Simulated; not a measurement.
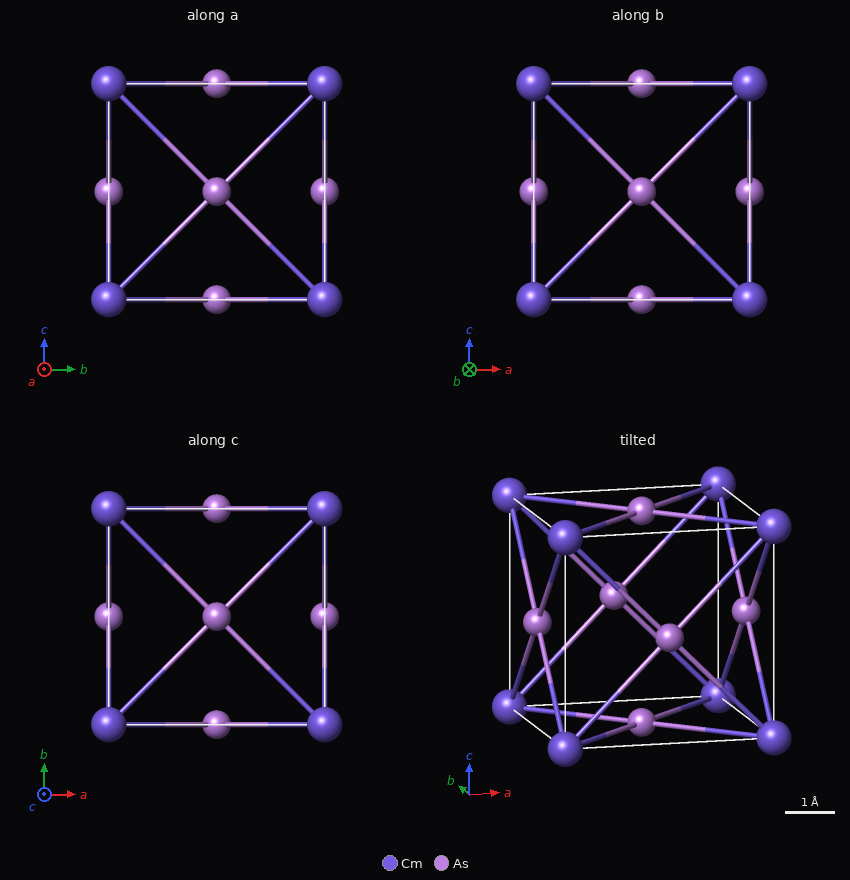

Crystal structure, ball-and-stick style, seen along the a axis, along the b axis, along the c axis and slightly off an axis. One conventional unit cell is framed, with atoms on its boundary repeated.

Lattice parameters: a = 4.464 Å, b = 4.464 Å, c = 4.464 Å, α = 90.00°, β = 90.00°, γ = 90.00°.

Transcribe the picture into a table of Wyckoff sites.

Answer. Space group Pm-3m (No. 221).
```tsv
atom	site	x	y	z
Cm	1a	0.0000	0.0000	0.0000
As	3c	0.0000	0.5000	0.5000
```

The structure comes from a structure type filled with these elements by a generator (whether the compound takes this form wasn't checked). The cell was then strained or its atoms displaced on purpose. It went into a calculation with the program.

At this level of theory the cell isn't at rest (stretched, at -4 GPa), so its distances can differ from those at equilibrium, the more so the softer the solid.

The PBE single point behind this (8 atoms in its input) took 51 s on 2 threads (processor not recorded). Command: `dft run input.yaml --threads 2 --pin off --max-ram 2662MiB --backend cpu --events-out ev --progress --plain --runs-dir out`. The program was a development build.
